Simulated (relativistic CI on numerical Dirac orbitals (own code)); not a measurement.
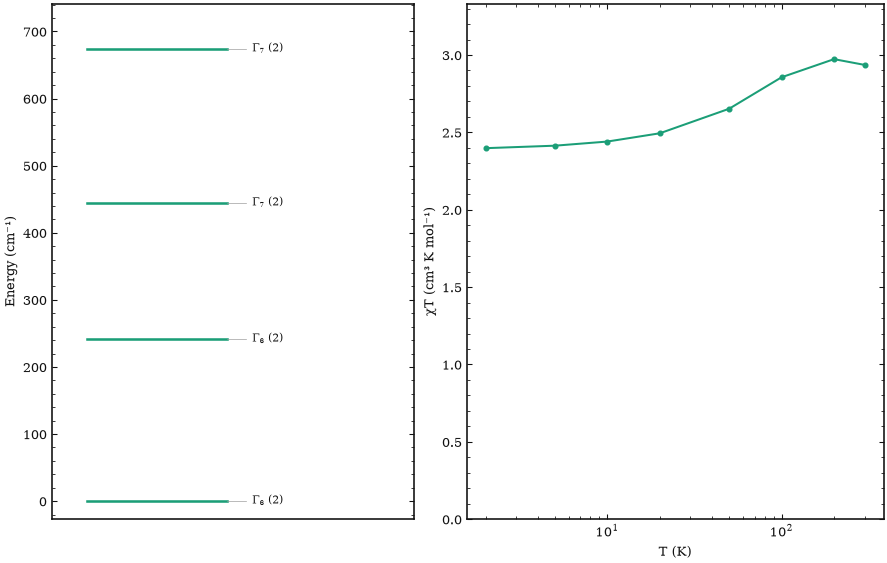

Co²⁺ (3d⁷) in a field of D4h symmetry with 10Dq = 18,550, Ds = −680, Dt = 800 cm⁻¹. Labels give the double-group representation and, in brackets, the degeneracy; the lowest 4 of 60 levels are drawn. Method of calculation: relativistic configuration interaction, KLI exchange-only orbitals, Breit term, model QED, valence Slater integrals scaled by 0.8 (in-house radial CI code). One open-shell configuration in a parametric field without covalency; powder susceptibility by Van Vleck's formula.

Q: What are the ground level, its g values and the first gap?

A: The free ion's lowest level is ⁴F₉/₂. The ground level is Γ₆, a Kramers doublet, with total spin S = 1.50 (from expectation values); its principal g values, for an effective spin of 1/2, are 0.85, 0.85 and 8.66. The next level lies at 241 cm⁻¹ (Γ₆). The field lowers the ground state by 11,000 cm⁻¹ against the free ion. χT is 2.40 cm³ K mol⁻¹ at 2 K, 2.65 at 50 K and 2.94 at 300 K, an effective moment of 4.85 μB at room temperature.

Known limits: the configuration is the one typed, which at low charge need not be the free ion's ground configuration.
